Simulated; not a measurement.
# A spherical quantum dot from 36 to 39 electrons

Aim: add electrons one at a time to a parabolic well with ω = 1.03 hartree*, with a point charge of +2 at the centre, try the lowest free levels for each, keep the configuration of least energy, and see where shells close.

Program: a radial solver, version 2. Model: non-relativistic spin-polarised Kohn-Sham, PBEsol, spherically averaged shells. All values are calculated.

## (1) What is given

- well: a parabolic well with ω = 1.03 hartree*, with a point charge of +2 at the centre
- functional: PBEsol
- levels: named by radial order: 1s, 1p, 1d, 2s, 1f and so on
- units: effective atomic units, hartree* and bohr*
- configuration carried in: 1s2 1p6 1d10 2s2 1f(up 7, down 5) 2p(up 3, down 0) (N = 35, energy 330.121959)

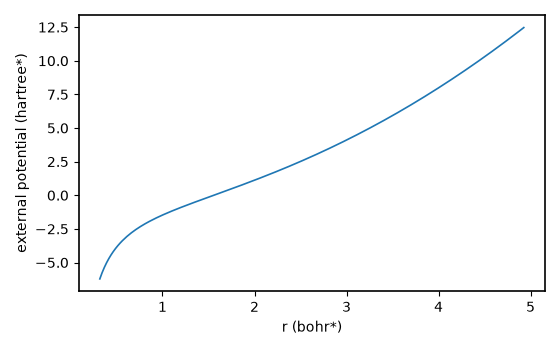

The external potential that the electrons feel.

## (2) Electron number 36

Trying: add 1f down. Settings:

```ini
kind = parabolic
xc = PBESOL
omega = 1.03  # hartree
z = 2  # e
electrons = 36
background = 0  # e
configuration = 1s2 1p6 1d10 2s2 1f(up 7, down 6) 2p(up 3, down 0)
```

Command:

```sh
> python run_model.py task.json out
```

task.json names the series; the program runs every candidate in turn, and a move starts from the lowest state found so far. In the records, mag is the spin moment and err the last SCF error; their hartree and bohr are effective units.

Main fields of the result record, rounded:

```text
{
  "status": "converged",
  "energy_total [hartree]": 346.44464,
  "energy_kinetic [hartree]": 38.00939,
  "energy_external [hartree]": 91.04527,
  "energy_hartree [hartree]": 234.7691,
  "energy_xc [hartree]": -17.37914,
  "energy_background [hartree]": 0.0,
  "orbitals [level, occupation, hartree, mean radius in bohr]": [
    ["1s up", 1, 14.5078, 0.980475],
    ["1p up", 3, 15.4519, 2.15317],
    ["1d up", 5, 15.9393, 2.55364],
    ["2s up", 1, 15.5605, 2.23952],
    ["1f up", 7, 16.4424, 2.81156],
    ["2p up", 3, 16.4735, 2.37068],
    ["1s down", 1, 14.5749, 0.985305],
    ["1p down", 3, 15.4871, 2.1808],
    ["1d down", 5, 15.9642, 2.55347],
    ["2s down", 1, 15.5831, 2.22143],
    ["1f down", 6, 16.4676, 2.80422]
  ],
  "r2_mean [bohr^2]": 6.731098,
  "mag [bohr magneton]": 4,
  "err": 1.3e-09
}
```

Trying: add 2p down. Changed: configuration = 1s2 1p6 1d10 2s2 1f(up 7, down 5) 2p(up 3, down 1).

Result:

```text
{
  "status": "converged",
  "energy_total [hartree]": 346.517826,
  "energy_kinetic [hartree]": 37.97018,
  "energy_external [hartree]": 90.91845,
  "energy_hartree [hartree]": 234.9616,
  "energy_xc [hartree]": -17.33237,
  "energy_background [hartree]": 0.0,
  "orbitals [level, occupation, hartree, mean radius in bohr]": [
    ["1s up", 1, 14.5781, 1.01305],
    ["1p up", 3, 15.4622, 2.18507],
    ["1d up", 5, 15.9371, 2.56372],
    ["2s up", 1, 15.5717, 2.23254],
    ["1f up", 7, 16.4364, 2.81374],
    ["2p up", 3, 16.4974, 2.37077],
    ["1s down", 1, 14.6206, 1.01305],
    ["1p down", 3, 15.4935, 2.19498],
    ["1d down", 5, 15.9648, 2.56096],
    ["2s down", 1, 15.5967, 2.2198],
    ["1f down", 5, 16.4653, 2.80862],
    ["2p down", 1, 16.5439, 2.37606]
  ],
  "r2_mean [bohr^2]": 6.73173,
  "mag [bohr magneton]": 4,
  "err": 1.8e-09
}
```

Trying: add 3s up. Changed: configuration = 1s2 1p6 1d10 2s2 1f(up 7, down 5) 2p(up 3, down 0) 3s(up 1, down 0).

Result:

```text
{
  "status": "converged",
  "energy_total [hartree]": 346.748945,
  "energy_kinetic [hartree]": 38.55318,
  "energy_external [hartree]": 90.78573,
  "energy_hartree [hartree]": 234.8201,
  "energy_xc [hartree]": -17.41009,
  "energy_background [hartree]": 0.0,
  "orbitals [level, occupation, hartree, mean radius in bohr]": [
    ["1s up", 1, 14.5611, 1.01662],
    ["1p up", 3, 15.4478, 2.17444],
    ["1d up", 5, 15.9269, 2.56033],
    ["2s up", 1, 15.5639, 2.23111],
    ["1f up", 7, 16.4274, 2.81398],
    ["2p up", 3, 16.4785, 2.37648],
    ["3s up", 1, 16.7738, 2.4655],
    ["1s down", 1, 14.6573, 1.04199],
    ["1p down", 3, 15.4964, 2.19996],
    ["1d down", 5, 15.966, 2.5589],
    ["2s down", 1, 15.6101, 2.20876],
    ["1f down", 5, 16.4673, 2.80455]
  ],
  "r2_mean [bohr^2]": 6.745767,
  "mag [bohr magneton]": 6,
  "err": 1.4e-09
}
```

Trying: move 2p up to 1f down. Changed: configuration = 1s2 1p6 1d10 2s2 1f14 2p(up 2, down 0).

Result:

```text
{
  "status": "converged",
  "energy_total [hartree]": 346.440703,
  "energy_kinetic [hartree]": 38.02549,
  "energy_external [hartree]": 91.19993,
  "energy_hartree [hartree]": 234.5892,
  "energy_xc [hartree]": -17.37396,
  "energy_background [hartree]": 0.0,
  "orbitals [level, occupation, hartree, mean radius in bohr]": [
    ["1s up", 1, 14.4547, 0.952729],
    ["1p up", 3, 15.4496, 2.13038],
    ["1d up", 5, 15.9464, 2.54429],
    ["2s up", 1, 15.5544, 2.2391],
    ["1f up", 7, 16.4529, 2.80761],
    ["2p up", 2, 16.4659, 2.37095],
    ["1s down", 1, 14.5021, 0.956561],
    ["1p down", 3, 15.47, 2.15432],
    ["1d down", 5, 15.9575, 2.54578],
    ["2s down", 1, 15.5644, 2.22854],
    ["1f down", 7, 16.4637, 2.80292]
  ],
  "r2_mean [bohr^2]": 6.731389,
  "mag [bohr magneton]": 2,
  "err": 1.6e-09
}
```

Trying: move 2p up to 2p down. Changed: configuration = 1s2 1p6 1d10 2s2 1f(up 7, down 6) 2p(up 2, down 1).

Result:

```text
{
  "status": "converged",
  "energy_total [hartree]": 346.487629,
  "energy_kinetic [hartree]": 37.99287,
  "energy_external [hartree]": 91.06139,
  "energy_hartree [hartree]": 234.7643,
  "energy_xc [hartree]": -17.3309,
  "energy_background [hartree]": 0.0,
  "orbitals [level, occupation, hartree, mean radius in bohr]": [
    ["1s up", 1, 14.5273, 0.982457],
    ["1p up", 3, 15.4606, 2.16301],
    ["1d up", 5, 15.9442, 2.55437],
    ["2s up", 1, 15.5651, 2.23488],
    ["1f up", 7, 16.4471, 2.80963],
    ["2p up", 2, 16.49, 2.37041],
    ["1s down", 1, 14.5497, 0.982299],
    ["1p down", 3, 15.4766, 2.16891],
    ["1d down", 5, 15.9581, 2.55304],
    ["2s down", 1, 15.5775, 2.2286],
    ["1f down", 6, 16.4615, 2.80696],
    ["2p down", 1, 16.514, 2.37288]
  ],
  "r2_mean [bohr^2]": 6.731668,
  "mag [bohr magneton]": 2,
  "err": 1.6e-09
}
```

Trying: move 1f down to 2p down: the same state as a run above.

Trying: move 2p up to 2p down. Changed: configuration = 1s2 1p6 1d10 2s2 1f14 2p(up 1, down 1).

Result:

```text
{
  "status": "converged",
  "energy_total [hartree]": 346.460379,
  "energy_kinetic [hartree]": 38.01624,
  "energy_external [hartree]": 91.20696,
  "energy_hartree [hartree]": 234.5883,
  "energy_xc [hartree]": -17.35108,
  "energy_background [hartree]": 0.0,
  "orbitals [level, occupation, hartree, mean radius in bohr]": [
    ["1s up", 1, 14.4769, 0.954436],
    ["1p up", 3, 15.4593, 2.14176],
    ["1d up", 5, 15.9517, 2.5451],
    ["2s up", 1, 15.5592, 2.23447],
    ["1f up", 7, 16.4581, 2.80544],
    ["2p up", 1, 16.4844, 2.37068],
    ["1s down", 1, 14.4769, 0.954436],
    ["1p down", 3, 15.4593, 2.14176],
    ["1d down", 5, 15.9517, 2.5451],
    ["2s down", 1, 15.5592, 2.23447],
    ["1f down", 7, 16.4581, 2.80544],
    ["2p down", 1, 16.4844, 2.37068]
  ],
  "r2_mean [bohr^2]": 6.731619,
  "mag [bohr magneton]": 0,
  "err": 9.9e-10
}
```

| candidate | configuration | above the lowest (hartree*) |
| --- | --- | --- |
| add 1f down | 1s2 1p6 1d10 2s2 1f(up 7, down 6) 2p(up 3, down 0) | 0.00394 |
| add 2p down | 1s2 1p6 1d10 2s2 1f(up 7, down 5) 2p(up 3, down 1) | 0.0771 |
| add 3s up | 1s2 1p6 1d10 2s2 1f(up 7, down 5) 2p(up 3, down 0) 3s(up 1, down 0) | 0.308 |
| move 2p up to 1f down | 1s2 1p6 1d10 2s2 1f14 2p(up 2, down 0) | lowest |
| move 2p up to 2p down | 1s2 1p6 1d10 2s2 1f(up 7, down 6) 2p(up 2, down 1) | 0.0469 |
| move 1f down to 2p down | 1s2 1p6 1d10 2s2 1f(up 7, down 5) 2p(up 3, down 1) | 0.0771 |
| move 2p up to 2p down | 1s2 1p6 1d10 2s2 1f14 2p(up 1, down 1) | 0.0197 |

The series goes on from 1s2 1p6 1d10 2s2 1f14 2p(up 2, down 0).

From the same record, its empty bound levels (hartree) and its density (bohr, e/bohr³):

```text
empty: [["1g up", 16.996], ["2d up", 17.159], ["3s up", 16.761], ["2p down", 16.505], ["1g down", 17.009], ["2d down", 17.186], ["3s down", 16.782]]
r: [0.1038, 0.3646, 0.6253, 0.8861, 1.147, 1.408, 1.668, 1.929, 2.19, 2.451, 2.712, 2.972, 3.233, 3.494, 3.755, 4.015, 4.276, 4.537, 4.798, 5.059]
n: [3.206, 1.213, 0.5426, 0.3172, 0.2471, 0.2333, 0.2406, 0.2522, 0.2554, 0.2409, 0.2056, 0.1552, 0.1014, 0.05636, 0.02637, 0.01042, 0.003465, 0.0009703, 0.0002287, 4.512e-05]
```

## (3) 37 electrons

Trying: add 2p up. Settings:

```ini
kind = parabolic
xc = PBESOL
omega = 1.03  # hartree
z = 2  # e
electrons = 37
background = 0  # e
configuration = 1s2 1p6 1d10 2s2 1f14 2p(up 3, down 0)
```

Main fields of the result record, rounded:

```text
{
  "status": "converged",
  "energy_total [hartree]": 363.05657,
  "energy_kinetic [hartree]": 38.86528,
  "energy_external [hartree]": 96.28982,
  "energy_hartree [hartree]": 245.77,
  "energy_xc [hartree]": -17.8685,
  "energy_background [hartree]": 0.0,
  "orbitals [level, occupation, hartree, mean radius in bohr]": [
    ["1s up", 1, 14.8094, 0.976131],
    ["1p up", 3, 15.7588, 2.16008],
    ["1d up", 5, 16.2428, 2.56714],
    ["2s up", 1, 15.8639, 2.25413],
    ["1f up", 7, 16.7405, 2.82766],
    ["2p up", 3, 16.7657, 2.38334],
    ["1s down", 1, 14.8757, 0.983133],
    ["1p down", 3, 15.7872, 2.19317],
    ["1d down", 5, 16.2588, 2.56915],
    ["2s down", 1, 15.8788, 2.23743],
    ["1f down", 7, 16.756, 2.82092]
  ],
  "r2_mean [bohr^2]": 6.846455,
  "mag [bohr magneton]": 3,
  "err": 1.9e-09
}
```

Trying: add 2p down. Changed: configuration = 1s2 1p6 1d10 2s2 1f14 2p(up 2, down 1).

Result:

```text
{
  "status": "converged",
  "energy_total [hartree]": 363.09372,
  "energy_kinetic [hartree]": 38.84861,
  "energy_external [hartree]": 96.30328,
  "energy_hartree [hartree]": 245.7676,
  "energy_xc [hartree]": -17.82573,
  "energy_background [hartree]": 0.0,
  "orbitals [level, occupation, hartree, mean radius in bohr]": [
    ["1s up", 1, 14.8291, 0.977938],
    ["1p up", 3, 15.7676, 2.17027],
    ["1d up", 5, 16.2477, 2.56796],
    ["2s up", 1, 15.8685, 2.24977],
    ["1f up", 7, 16.7452, 2.82574],
    ["2p up", 2, 16.7823, 2.38284],
    ["1s down", 1, 14.8508, 0.98028],
    ["1p down", 3, 15.7769, 2.18103],
    ["1d down", 5, 16.253, 2.56855],
    ["2s down", 1, 15.8734, 2.24427],
    ["1f down", 7, 16.7504, 2.82348],
    ["2p down", 1, 16.8007, 2.38338]
  ],
  "r2_mean [bohr^2]": 6.846892,
  "mag [bohr magneton]": 1,
  "err": 9.9e-10
}
```

Trying: add 3s up. Changed: configuration = 1s2 1p6 1d10 2s2 1f14 2p(up 2, down 0) 3s(up 1, down 0).

Result:

```text
{
  "status": "converged",
  "energy_total [hartree]": 363.347454,
  "energy_kinetic [hartree]": 39.4163,
  "energy_external [hartree]": 96.1872,
  "energy_hartree [hartree]": 245.6236,
  "energy_xc [hartree]": -17.87965,
  "energy_background [hartree]": 0.0,
  "orbitals [level, occupation, hartree, mean radius in bohr]": [
    ["1s up", 1, 14.8108, 0.981115],
    ["1p up", 3, 15.7526, 2.15882],
    ["1d up", 5, 16.2374, 2.56459],
    ["2s up", 1, 15.8602, 2.2481],
    ["1f up", 7, 16.736, 2.82631],
    ["2p up", 2, 16.7627, 2.38921],
    ["3s up", 1, 17.0522, 2.48099],
    ["1s down", 1, 14.8869, 1.00524],
    ["1p down", 3, 15.7796, 2.18666],
    ["1d down", 5, 16.2538, 2.567],
    ["2s down", 1, 15.8849, 2.23662],
    ["1f down", 7, 16.7518, 2.8199]
  ],
  "r2_mean [bohr^2]": 6.860736,
  "mag [bohr magneton]": 3,
  "err": 1.9e-09
}
```

Trying: move 2p up to 2p down: the same state as a run above.

Trying: move 1f down to 2p down. Changed: configuration = 1s2 1p6 1d10 2s2 1f(up 7, down 6) 2p(up 3, down 1).

Result:

```text
{
  "status": "converged",
  "energy_total [hartree]": 363.127483,
  "energy_kinetic [hartree]": 38.82618,
  "energy_external [hartree]": 96.16333,
  "energy_hartree [hartree]": 245.9569,
  "energy_xc [hartree]": -17.81892,
  "energy_background [hartree]": 0.0,
  "orbitals [level, occupation, hartree, mean radius in bohr]": [
    ["1s up", 1, 14.8798, 1.00789],
    ["1p up", 3, 15.7692, 2.19263],
    ["1d up", 5, 16.2405, 2.57738],
    ["2s up", 1, 15.8747, 2.24817],
    ["1f up", 7, 16.7345, 2.82985],
    ["2p up", 3, 16.7895, 2.38298],
    ["1s down", 1, 14.9214, 1.01079],
    ["1p down", 3, 15.7934, 2.20759],
    ["1d down", 5, 16.2593, 2.5766],
    ["2s down", 1, 15.8919, 2.23595],
    ["1f down", 6, 16.7537, 2.82517],
    ["2p down", 1, 16.83, 2.38638]
  ],
  "r2_mean [bohr^2]": 6.847038,
  "mag [bohr magneton]": 3,
  "err": 2e-09
}
```

| candidate | configuration | above the lowest (hartree*) |
| --- | --- | --- |
| add 2p up | 1s2 1p6 1d10 2s2 1f14 2p(up 3, down 0) | lowest |
| add 2p down | 1s2 1p6 1d10 2s2 1f14 2p(up 2, down 1) | 0.0372 |
| add 3s up | 1s2 1p6 1d10 2s2 1f14 2p(up 2, down 0) 3s(up 1, down 0) | 0.291 |
| move 2p up to 2p down | 1s2 1p6 1d10 2s2 1f14 2p(up 2, down 1) | 0.0372 |
| move 1f down to 2p down | 1s2 1p6 1d10 2s2 1f(up 7, down 6) 2p(up 3, down 1) | 0.0709 |

Lowest: 1s2 1p6 1d10 2s2 1f14 2p(up 3, down 0).

[end of part 1 of 2]
